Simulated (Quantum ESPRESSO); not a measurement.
# Band gap under strain: puckered SnS monolayer

Runs of a puckered SnS monolayer, by PBE in Quantum ESPRESSO; each point is a run of its own. Spin–orbit coupling is left out.

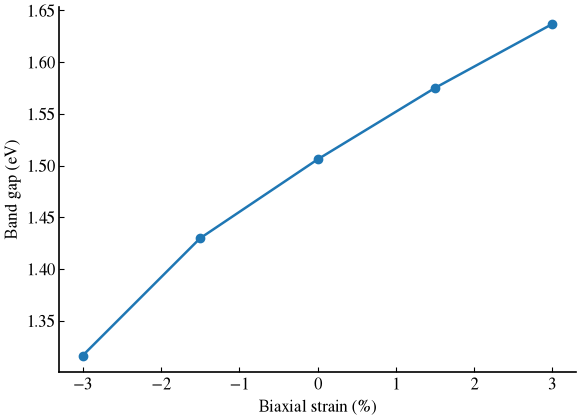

The gap is 1.51 eV in the starting cell, from which the strain counts, 1.32 eV at −3 % and 1.64 eV at +3 %. The gaps are taken between the mesh's k-points, so a finer mesh can make them a little smaller.

| Biaxial strain (%) | Band gap (eV) |
| --- | --- |
| −3 | 1.32 |
| −1.5 | 1.43 |
| 0 | 1.51 |
| 1.5 | 1.58 |
| 3 | 1.64 |

Unless a measurement is named, the values are calculated.

The run (Quantum ESPRESSO, whole script of 5 runs, PBE, SnS, k-mesh 10×10×1, cutoff 40 Ry) took 12 min on 2 MPI ranks of Intel Xeon 6975P-C (Granite Rapids), shared host.

[This study's Quantum ESPRESSO runs used version 7.5.]
